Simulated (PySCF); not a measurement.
**V⁺: atomic calculation**

- system: V⁺, configuration 1s2 2s2 2p6 3s2 3p6 3d3 4p1, multiplicity 5.
- method: unrestricted HF, aug-cc-pVDZ, non-relativistic, point nucleus (PySCF)

Key numbers:

```
                                             quantity                      value
                                              outcome                  converged
                                         total energy        −942.539022 hartree
                                       kinetic energy         942.476514 hartree
−E/T (1 by the virial theorem at the basis-set limit)                     1.0001
                                                 ⟨S²⟩                      6.002
                                                 ⟨L²⟩                      14.03
                                       SCF iterations                          5
                                             hardware  1 CPU thread, shared host
                                             CPU time    5.7 s (integrals apart)
```

Remarks:

This is not the ground configuration of the species. ⟨L²⟩ departs from that of the intended term, so the determinant mixes terms. To bear in mind: unstable response matrix: no polarizability.

Input:
```python
from pyscf import gto, scf, dft, mp, cc
import basis_set_exchange as bse
mol = gto.M(atom="V 0 0 0", charge=1, spin=4, symmetry="D2h",
            basis=gto.basis.parse(bse.get_basis("aug-cc-pVDZ", elements=["V"], fmt="nwchem")))
mf = scf.UHF(mol)
mf.irrep_nelec = {'Ag': (3, 3), 'B1g': (1, 0), 'B2g': (1, 0), 'B3g': (1, 0), 'B1u': (2, 2), 'B2u': (3, 2), 'B3u': (2, 2)}
mf.kernel()
```

The script is an equivalent of what the driver set up; the driver started from orbitals of its own, so the log can be shorter than this script's would be, and it computed the properties (radii, ⟨L²⟩, response) afterwards. It held the occupations shell by shell, which the script's counts by irreducible representation don't always enforce.

Log (extracts):
```
damping factor = 0
level_shift factor = 0
DIIS = <class 'pyscf.scf.diis.CDIIS'>
diis_start_cycle = 1
diis_space = 10
diis_damp = 0
SCF conv_tol = 1e-09
SCF conv_tol_grad = None
number electrons alpha = 13  beta = 9
cycle= 1 E= -942.538885676255  delta_E= -0.00555  |g|= 0.0215  |ddm|= 0.0535
cycle= 2 E= -942.539018701287  delta_E= -0.000133  |g|= 0.00342  |ddm|= 0.00907
cycle= 3 E= -942.539022396069  delta_E= -3.69e-06  |g|= 0.000123  |ddm|= 0.00414
cycle= 4 E= -942.539022412208  delta_E= -1.61e-08  |g|= 2.98e-05  |ddm|= 0.000393
cycle= 5 E= -942.539022413004  delta_E= -7.96e-10  |g|= 4.32e-06  |ddm|= 0.000219
converged SCF energy = -942.539022413004  <S^2> = 6.0022846  2S+1 = 5.0009138
```

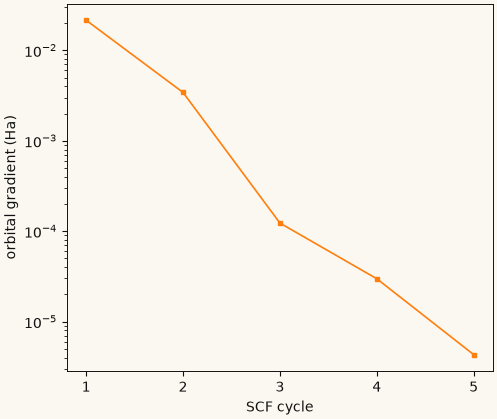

Figure 1. Convergence: orbital gradient against the SCF cycle. The residual falls at every step. It goes from 0.021 to 4.3×10⁻⁶ in 5 steps.

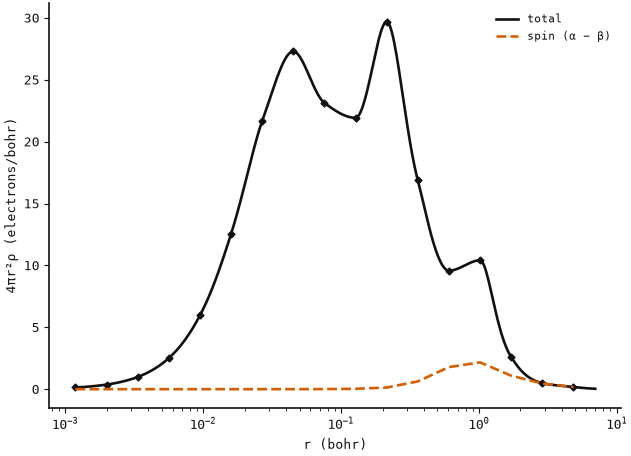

Figure 2. Spherically averaged radial density 4πr²ρ of the mean field and its spin part; markers are the stored points, which are sparse, and the line is a monotone interpolation between them. The largest stored value is 29.7 electrons/bohr at r = 0.21 bohr. Root-mean-square radii of the shells: 2p 0.304, 2s 0.335, 3s 1.03, 3p 1.11, 3d 1.46, 4p 4.16 bohr.
